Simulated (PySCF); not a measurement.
C₄H₁₁OPSi₂

The calculation's input:

```
{"job": {"kind": "nmr", "xc": "PBE0", "basis": "pcSseg-1"}, "charge": 0, "multiplicity": 1}
C      3.151235     0.417035    -0.810138
C      2.373327    -0.350722    -0.062371
Si     0.793729    -1.194072    -0.659250
Si    -1.037172     0.032429     0.160336
C     -1.645184    -0.423193     1.920914
P     -0.988104     2.300353     0.174375
C     -2.524599    -0.328219    -1.012887
O     -2.439079    -1.083113    -1.948776
H      2.937511     0.591275    -1.852515
H      4.037326     0.902059    -0.428768
H      2.646067    -0.490821     0.977674
H      0.826873    -1.243097    -2.123322
H      0.801913    -2.566047    -0.130844
H     -1.853021    -1.485514     2.008741
H     -0.895561    -0.169860     2.665223
H     -2.553282     0.118845     2.174211
H     -0.383558     2.414526    -1.067524
H      0.226738     2.366866     0.834561
H     -3.484960     0.200522    -0.827103
```

Run with:

```sh
OMP_NUM_THREADS=1 python probes_run.py task.json out
```

Geometry: GFN2-xTB.

The calculation used PBE0/pcSseg-1, SCF density, gas phase, non-relativistic in PySCF 2.14.0.

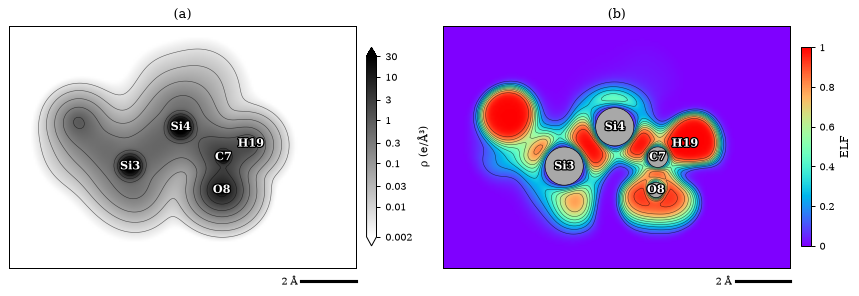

Figure 1. (a) electron density; (b) ELF on the plane of atoms O8, C7 and H19. Grey discs cover the atomic cores in the ELF map.

Question: Read the bonding off the picture.

Answer:
- Atoms in the plane: Si, C, O and H.
- C–O (1.21 Å): ρ is about 3.3 e/Å³ halfway; the ELF peaks at about 0.85 between the atoms; a multiple bond.
- Si–Si (2.35 Å): the density is about 0.64 e/Å³ at the midpoint; the ELF peaks at about 1 between the atoms, as expected for localised, covalent bonding.
- C–Si (1.93 Å): ρ is about 0.91 e/Å³ halfway; the ELF peaks at about 1 between the atoms: a covalent bond.
- The ELF also peaks beside O8, away from the bonds: lone-pair regions.

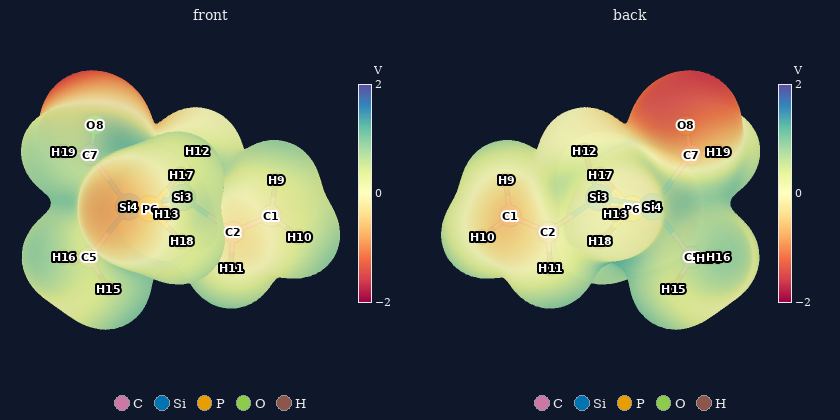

Figure 2. The molecular electrostatic potential painted on the density surface at 0.002 e/bohr³, seen from the front and from behind; the colour scale runs from red (negative) to blue (positive).

Question: Which sites attract a positive test charge, and which a negative one?

Answer: A positive charge is drawn to the negative regions and a negative charge to the positive ones. The most negative region (about −1.6 V, or −37 kcal/mol for a unit charge) lies over O8, the most positive (about +1.2 V, or +28 kcal/mol for a unit charge) over Si3, Si4 and C7. O8 is a likely acceptor of a hydrogen bond.

Question: What dipole moment does the calculation give?

Answer: Its dipole moment is 2.63 D.

The PBE0/pcSseg-1 NMR shielding run behind this (19 atoms in its input) needed 90 s (wall time) on one thread of Arm Neoverse N1, with a peak memory of 0.94 GiB. The host was shared with other jobs.
